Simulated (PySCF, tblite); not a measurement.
# C3H9N: changes of charge, electronic excitations, EPR parameters, part 3 of 3

tblite 0.8.0 and PySCF 2.14.0. Atoms count from 0. The steps go on from the part before.

## 13. Single point (C₃H₉N+ (doublet), CC[NH+]C): wB97X-D3(BJ)/ma-def2-TZVP

Geometry: PBE0-D3(BJ)/def2-SVP.

The job: settings as JSON, then the geometry in Å.

```
{"job": {"kind": "sp", "xc": "wB97X", "basis": "ma-def2-TZVP", "d3": "d3bj", "grid": 2}, "charge": 1, "multiplicity": 2}
C      1.847690    -0.185321     0.291934
C      0.383524    -0.550092     0.263873
N     -0.467753     0.488596    -0.224494
C     -1.875458     0.369976    -0.396523
H      2.228525     0.038896    -0.715447
H      2.040613     0.671829     0.954100
H      2.423311    -1.036465     0.679634
H      0.174220    -1.449878    -0.353926
H     -0.006140    -0.829047     1.268245
H     -0.034081     1.386099    -0.471158
H     -2.228135    -0.613474    -0.063931
H     -2.126558     0.526780    -1.463623
H     -2.384298     1.177335     0.162407
```

What it wrote:

```text
final grid: 92968 points
cycle   1  E = -174.2843875243  dE = -1.940e-02  |g| = 3.594e-01  |ddm| = 4.582e-01
cycle   2  E = -174.2913426668  dE = -6.955e-03  |g| = 3.332e-01  |ddm| = 3.205e-01
cycle   3  E = -174.3362008418  dE = -4.486e-02  |g| = 1.497e-02  |ddm| = 1.615e-01
cycle   4  E = -174.3364705801  dE = -2.697e-04  |g| = 9.413e-03  |ddm| = 1.908e-02
cycle   5  E = -174.3365747810  dE = -1.042e-04  |g| = 3.069e-03  |ddm| = 1.138e-02
cycle   6  E = -174.3365985622  dE = -2.378e-05  |g| = 8.730e-04  |ddm| = 6.888e-03
cycle   7  E = -174.3365996124  dE = -1.050e-06  |g| = 3.215e-04  |ddm| = 1.396e-03
cycle   8  E = -174.3365997608  dE = -1.484e-07  |g| = 1.103e-04  |ddm| = 5.860e-04
cycle   9  E = -174.3365997830  dE = -2.218e-08  |g| = 3.885e-05  |ddm| = 1.987e-04
cycle  10  E = -174.3365997878  dE = -4.820e-09  |g| = 1.226e-05  |ddm| = 1.134e-04
converged SCF energy = -174.3365997878
```

Run time: 16 s. Hardware: 1 thread of Arm Neoverse V1, shared host; peak memory 0.74 GiB.

## 14. Changes of charge: wB97X-D3(BJ)/ma-def2-TZVP

This step combines the energies above: geometries from PBE0-D3(BJ)/def2-SVP, zero-point and thermal terms from PBE0-D3(BJ)/def2-SVP.

The job: settings as JSON, then the geometry in Å.

```
{"job": {"kind": "rx", "dirs": [1], "geom": {"xc": "PBE0", "basis": "def2-SVP", "d3": "d3bj", "grid": 1}, "hess": 1, "level": {"xc": "wB97X", "basis": "ma-def2-TZVP", "d3": "d3bj"}}, "charge": 0, "multiplicity": 1}
C      1.445548     0.048482     0.527775
C      0.421220    -0.869417    -0.135985
N     -0.637788    -0.226862    -0.881749
C     -1.549791     0.579504    -0.110878
H      1.957111     0.675804    -0.220857
H      0.979847     0.720944     1.264790
H      2.216316    -0.535033     1.055144
H      0.944058    -1.562182    -0.817497
H     -0.049460    -1.508386     0.632623
H     -0.250389     0.309596    -1.654152
H     -2.054743    -0.050416     0.640778
H     -2.334525     0.985280    -0.767735
H     -1.098264     1.436205     0.434463
```

Output (the driver's rows laid out field by field):

```text
ionisation and electron attachment, wB97X-D3(BJ)/ma-def2-TZVP // PBE0-D3(BJ)/def2-SVP

row 1
  change                  oxidation
  charge                  1
  multiplicity            2
  vertical_ev             8.6885
  vertical_s2             0.755
  formula                 C3H9N
  smiles                  CC[NH+]C
  kept                    yes
  pieces                  1
  point_group             C1
  adiabatic_electronic_ev 8.1193
  adiabatic_ev            8.0544
  free_energy_ev          8.0143
  s2                      0.755
  bonds_moved             0 1 1.527 1.509; 2 3 1.441 1.423; 1 2 1.446 1.429; 2 9 1.017 1.027
  spin_on                 2 N 0.849
  charge_moved            2 N 0.436; 12 H 0.118; 9 H 0.09
  vertical_back_ev        7.7638
  relaxation_parent_ev    0.3555
  relaxation_ion_ev       0.5692
  reorganisation_ev       0.9247
```

Wall time 8.8 min (1 thread of Arm Neoverse V1, shared host); peak memory 0.74 GiB.

Energy taken up on oxidation, or given off on reduction (eV; adiabatic with zero-point energy):

```csv
change,product,vertical,adiabatic,free energy,reorganisation,⟨S²⟩
oxidation (multiplicity 2),CC[NH+]C,8.69,8.05,8.01,0.92,0.76
```

On oxidation to multiplicity 2 charge changes most on N2 (+0.44 e), H12 (+0.12 e), H9 (+0.09 e); the spin sits on N2 (0.85); the bond C0–C1 goes from 1.527 to 1.509 Å.

## 15. Electronic excitations: TDDFT B3LYP/def2-SVPD

The job, as its differences from that of step 14:

```diff
@@ -1,2 +1,2 @@
-{"job": {"kind": "rx", "dirs": [1], "geom": {"xc": "PBE0", "basis": "def2-SVP", "d3": "d3bj", "grid": 1}, "hess": 1, "level": {"xc": "wB97X", "basis": "ma-def2-TZVP", "d3": "d3bj"}}, "charge": 0, "multiplicity": 1}
+{"job": {"kind": "uv", "xc": "B3LYP", "basis": "def2-SVPD", "nstates": 6, "ntriplets": 0}, "charge": 0, "multiplicity": 1}
 C      1.445548     0.048482     0.527775
```

With the program's defaults for keys left out, this is: TDDFT B3LYP/def2-SVPD, vertical, gas phase, core orbitals frozen in the response.

What it wrote:

```text
coarse grid: 9904 points
cycle   1  E = -174.2958950279  dE =  1.075e-01  |g| = 3.880e-01  |ddm| = 4.625e+00
cycle   2  E = -174.2733258726  dE =  2.257e-02  |g| = 5.015e-01  |ddm| = 2.658e+00
cycle   3  E = -174.3368542058  dE = -6.353e-02  |g| = 5.652e-02  |ddm| = 1.465e+00
cycle   4  E = -174.3374271640  dE = -5.730e-04  |g| = 2.346e-02  |ddm| = 1.071e-01
cycle   5  E = -174.3375429923  dE = -1.158e-04  |g| = 5.691e-03  |ddm| = 5.495e-02
cycle   6  E = -174.3375503276  dE = -7.335e-06  |g| = 8.572e-04  |ddm| = 2.080e-02
final grid: 92968 points
cycle   7  E = -174.3670520547  dE = -2.831e-05  |g| = 5.349e-03  |ddm| = 8.115e-02
cycle   8  E = -174.3670473881  dE =  4.667e-06  |g| = 6.835e-03  |ddm| = 2.145e-02
cycle   9  E = -174.3670595981  dE = -1.221e-05  |g| = 4.507e-04  |ddm| = 1.136e-02
cycle  10  E = -174.3670596347  dE = -3.659e-08  |g| = 1.849e-04  |ddm| = 1.036e-03
cycle  11  E = -174.3670596417  dE = -6.994e-09  |g| = 3.045e-05  |ddm| = 5.062e-04
cycle  12  E = -174.3670596419  dE = -2.015e-10  |g| = 8.472e-06  |ddm| = 1.411e-04
converged SCF energy = -174.3670596419

Static polarisability (au): isotropic 49.626, principal 45.737 47.805 55.335

Singlet excitations
state   eV       nm        f      main configurations
  1   5.5070    225.1   0.00654   H->L 0.96
  2   6.3545    195.1   0.01565   H->L+1 0.63, H->L+2 0.28, H->L+3 0.08
  3   6.4817    191.3   0.01929   H->L+3 0.36, H->L+1 0.34, H->L+2 0.28
  4   6.5798    188.4   0.01023   H->L+3 0.55, H->L+2 0.41
  5   7.4554    166.3   0.00811   H->L+4 0.97
  6   7.8071    158.8   0.00880   H->L+5 0.91
```

Wall time 11 s (1 thread of Arm Neoverse V1, shared host); peak memory 0.65 GiB.

Frontier orbitals and where they lie:

```csv
orbital,eV,atoms
HOMO−3,-10.23,"C3 25 %, H10 15 %, C0 15 %"
HOMO−2,-9.66,"C1 18 %, C0 15 %, C3 14 %"
HOMO−1,-9.24,"C1 27 %, C0 20 %, H8 12 %"
HOMO,-6.05,"N2 59 %, C3 11 %, C1 8 %"
LUMO,0.46,"C0 19 %, C3 16 %, C1 11 %"
LUMO+1,1.25,"C3 22 %, H10 13 %, H11 13 %"
LUMO+2,1.42,"H9 16 %, H5 14 %, C0 12 %"
```

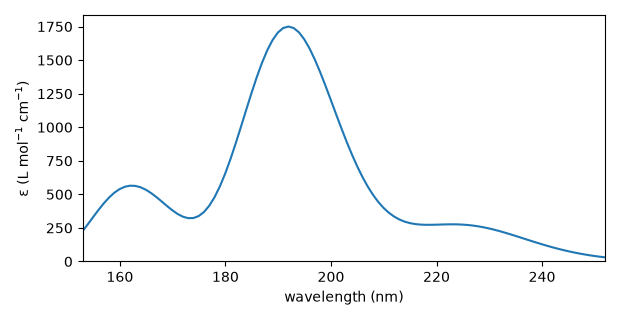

Absorption spectrum: each of the 6 states is a Gaussian band of 0.4 eV half-width at 1/e. Beyond the last state computed it falls off for lack of states.

Further results of this job:

```csv
property,computed
dipole moment (D),0.92
polarisability (Å³),7.35
HOMO–LUMO gap (eV),6.51
−ε(HOMO) (eV),6.05
```

## 16. EPR parameters (C3H9N+ (doublet), CC[NH+]C): UKS B3LYP, pcH-1 on C H N

The job: settings as JSON, then the geometry in Å.

```
{"job": {"kind": "epr", "basis": "pcH-1"}, "charge": 1, "multiplicity": 2}
C      1.847690    -0.185321     0.291934
C      0.383524    -0.550092     0.263873
N     -0.467753     0.488596    -0.224494
C     -1.875458     0.369976    -0.396523
H      2.228525     0.038896    -0.715447
H      2.040613     0.671829     0.954100
H      2.423311    -1.036465     0.679634
H      0.174220    -1.449878    -0.353926
H     -0.006140    -0.829047     1.268245
H     -0.034081     1.386099    -0.471158
H     -2.228135    -0.613474    -0.063931
H     -2.126558     0.526780    -1.463623
H     -2.384298     1.177335     0.162407
```

Level: UKS B3LYP, pcH-1 on C H N, non-relativistic, mean-field spin-orbit, GIAO.

What it wrote:

```text
UKS, coarse grid
  cycle   1  E = -174.17168614  |g| = 2.64e-01
  cycle   2  E = -174.14966857  |g| = 3.56e-01
  cycle   3  E = -174.20529684  |g| = 5.04e-02
  cycle   4  E = -174.20610032  |g| = 2.40e-02
  cycle   5  E = -174.20638941  |g| = 5.93e-03
  cycle   6  E = -174.20641048  |g| = 1.44e-03
  cycle   7  E = -174.20641234  |g| = 6.94e-04
UKS, final grid
  cycle   1  E = -174.20646169  |g| = 7.30e-04
  cycle   2  E = -174.20646164  |g| = 8.15e-04
  cycle   3  E = -174.20646196  |g| = 3.50e-05
  cycle   4  E = -174.20646196  |g| = 2.27e-05
E = -174.20646196 Eh   <S^2> = 0.7544 (exact 0.7500)
g shifts (ppm)      1          2          3
  rmc          -211       -211       -211
  gc              3         37         28
  oz_so         -10       1764       2385
  total        -218       1590       2201
hyperfine (MHz)  atom isotope    a_iso     a_fc   dipolar eigenvalues
    0   13C      -0.80      -0.80     -0.99     -0.78      1.77
    1   13C     -32.22     -32.22     -7.44     -1.77      9.21
    2   14N      40.23      40.23    -41.20    -40.91     82.11
    3   13C     -30.98     -30.98     -6.73     -0.82      7.55
    4    1H       3.42       3.42     -2.95     -2.69      5.64
    5    1H       3.18       3.18     -2.98     -2.67      5.65
    6    1H      -3.38      -3.38     -1.96     -1.83      3.80
    7    1H     180.95     180.95     -8.21     -3.32     11.53
    8    1H     200.55     200.55     -8.36     -3.34     11.70
    9    1H     -63.49     -63.49    -45.59    -11.10     56.68
   10    1H       0.66       0.66     -4.59     -4.03      8.61
   11    1H     169.44     169.44     -7.66     -3.83     11.49
   12    1H     150.34     150.34     -7.55     -3.79     11.34
```

Run time: 20 s. Hardware: 1 thread of Arm Neoverse V1, shared host; peak memory 0.62 GiB.

Principal g values 2.00210, 2.00391, 2.00452; g(iso) = 2.00351, against 2.00232 for a free electron.

Mean a(iso) over the nuclei that a row names, and the largest dipolar term of the row (other rows stand at the frozen geometry):

```csv
nuclei,isotope,a(iso) (MHz),"a(iso) (G, at g = 2.0023)",largest dipolar term (MHz)
"H7, H8",1H,190.8,68.1,11.7
"H10, H11, H12",1H,106.8,38.1,11.5
H9,1H,-63.5,-22.7,56.7
N2,14N,40.2,14.4,82.1
C1,13C,-32.2,-11.5,9.2
C3,13C,-31.0,-11.1,7.6
"H4, H5, H6",1H,1.1,0.4,5.6
C0,13C,-0.8,-0.3,1.8
```

Mulliken spin populations:

C0 0.00; C1 -0.04; N2 0.83; C3 -0.03; H4 0.00; H5 0.00; H6 0.00; H7 0.07; H8 0.08; H9 -0.03; H10 0.00; H11 0.06; H12 0.06

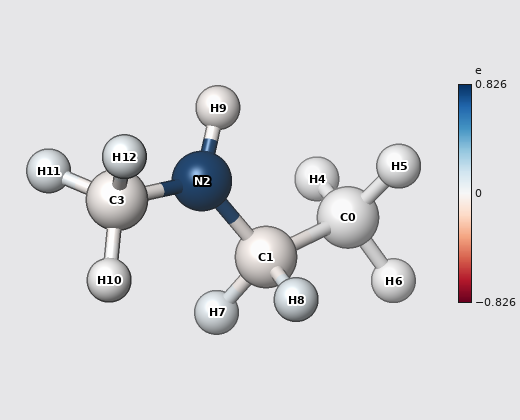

Mulliken spin populations, as colours on the atoms.

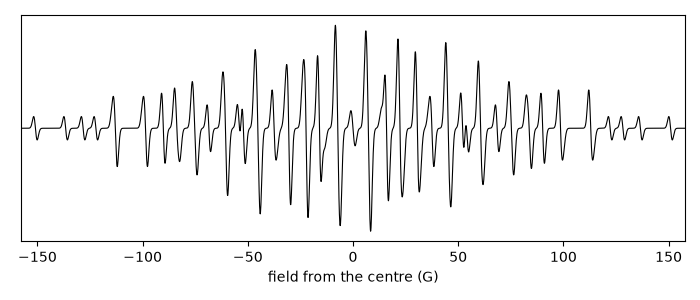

First-order isotropic spectrum (first derivative, main isotopes with spin only, couplings over 0.8 MHz, Gaussian width 0.8 G; couplings of the frozen geometry, rotation of groups not averaged beyond the rows shown).

## 17. Spectra of the species

The job: settings as JSON, then the geometry in Å.

```
{"job": {"kind": "rx", "dirs": [1], "geom": {"xc": "PBE0", "basis": "def2-SVP", "d3": "d3bj", "grid": 1}, "hess": 1, "level": {"xc": "wB97X", "basis": "ma-def2-TZVP", "d3": "d3bj"}, "spectra": true}, "charge": 0, "multiplicity": 1}
C      1.445548     0.048482     0.527775
C      0.421220    -0.869417    -0.135985
N     -0.637788    -0.226862    -0.881749
C     -1.549791     0.579504    -0.110878
H      1.957111     0.675804    -0.220857
H      0.979847     0.720944     1.264790
H      2.216316    -0.535033     1.055144
H      0.944058    -1.562182    -0.817497
H     -0.049460    -1.508386     0.632623
H     -0.250389     0.309596    -1.654152
H     -2.054743    -0.050416     0.640778
H     -2.334525     0.985280    -0.767735
H     -1.098264     1.436205     0.434463
```

What it wrote:

```text
uv CCNC +0: TDDFT B3LYP/def2-SVPD, vertical, gas phase, core orbitals frozen in the response
epr CC[NH+]C +1: UKS B3LYP, pcH-1 on C H N, non-relativistic, mean-field spin-orbit, GIAO
```

Run time: 31 s. Hardware: 1 thread of Arm Neoverse V1, shared host; peak memory 0.62 GiB.

This step only lists the spectra that were run on the species above.

## 18. Results

What follows sums up all 3 parts.

| quantity | value |
| --- | --- |
| strongest single infrared mode (GFN2-xTB) | 2866 cm⁻¹, 91 km/mol |
| zero-point energy (GFN2-xTB) | 74.5 kcal/mol |
| point group | C1 |
| rotational constants (main isotopes) | 14.86, 4.95, 4.30 GHz |
| ionisation energy (wB97X-D3(BJ)/ma-def2-TZVP) | vertical 8.69 eV, adiabatic 8.05 eV |
| lowest singlet (B3LYP/def2-SVPD) | 5.51 eV (225 nm), f = 0.007 |
| brightest single state of those computed | state 3, 6.48 eV, f = 0.019 |

In words: No mode is imaginary among the 33: a minimum at this level. The strongest single mode, at 2866 cm⁻¹, moves mainly H12. Unscaled tight-binding wavenumbers are off by several per cent, some by more. Its intensities can rank the bands wrongly. The optimisation took 3 steps and gained 0.038 eV; among the close pairs (by a distance rule), C0–H6 changed most, from 1.087 to 1.101 Å (PBE0/def2-SVP). At wB97X-D3(BJ)/ma-def2-TZVP, relaxation with the zero-point term after oxidation moves the energy taken up from 8.69 eV (vertical) to 8.05 eV (adiabatic, with zero-point energy). The lowest singlet, at 5.51 eV, is HOMO→LUMO 0.96 and is weak; of the 6 states computed, the strongest absorption comes from state 3 at 6.48 eV. States above −ε(HOMO) lie where TDDFT describes them poorly and they hang on the basis; the brightest is among them.
